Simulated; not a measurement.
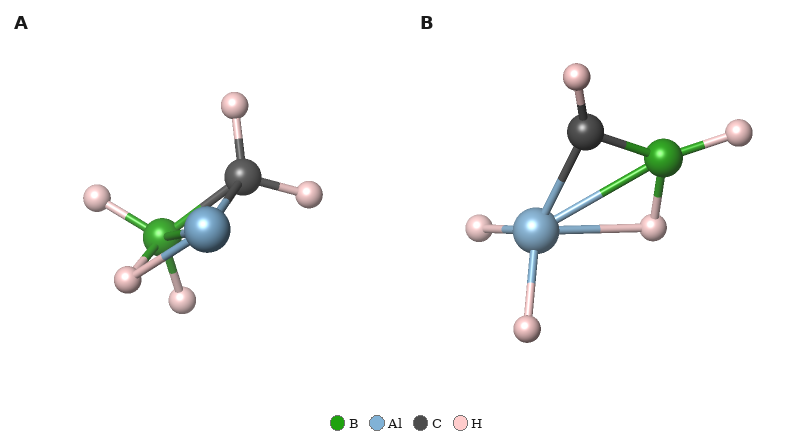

2 stationary structures of one formula. Charge −1, singlet. Geometries: PBE0-D4/def2-TZVPD. Electronic energies: RHF-CCSD(T) (frozen core)/def2-TZVPPD, without zero-point energy. No frequency run is at hand to confirm each as a minimum. Each is one conformer, not always the lowest.

Question: Which is lowest in energy, and by how much?

Answer: A is lowest (Cs); B lies 0.100 eV above it (Cs).

Give E(B) − E(A) in eV at these levels too: ωB97M-V/def2-TZVPPD; r2SCAN-D4/def2-TZVPPD; PBE0-D4/def2-TZVPD; PBE0-D4/def2-TZVPPD; B3LYP-D4/def2-TZVPPD; PBE-D4/def2-TZVPPD; RHF-CCSD(T) (frozen core)/def2-TZVPPD.

```
                                level  E(B) − E(A) (eV)
                  ωB97M-V/def2-TZVPPD            +0.103
                r2SCAN-D4/def2-TZVPPD            +0.061
                   PBE0-D4/def2-TZVPD            +0.219
                  PBE0-D4/def2-TZVPPD            +0.227
                 B3LYP-D4/def2-TZVPPD            +0.095
                   PBE-D4/def2-TZVPPD            +0.247
RHF-CCSD(T) (frozen core)/def2-TZVPPD            +0.100
```

Run times: 14 timed runs behind this (inputs of 8 atoms) needed 2.3 to 42 s of wall time each (median 4.6 s), on 2 threads of Arm Neoverse V1. Among them: PBE-D4/def2-TZVPPD (2 runs), 2.3 to 2.4 s each; CCSD(T)/def2-TZVPPD (2 runs), 42 s each. Each time covers all that its run computed. The hosts were shared, and the program was a development build.
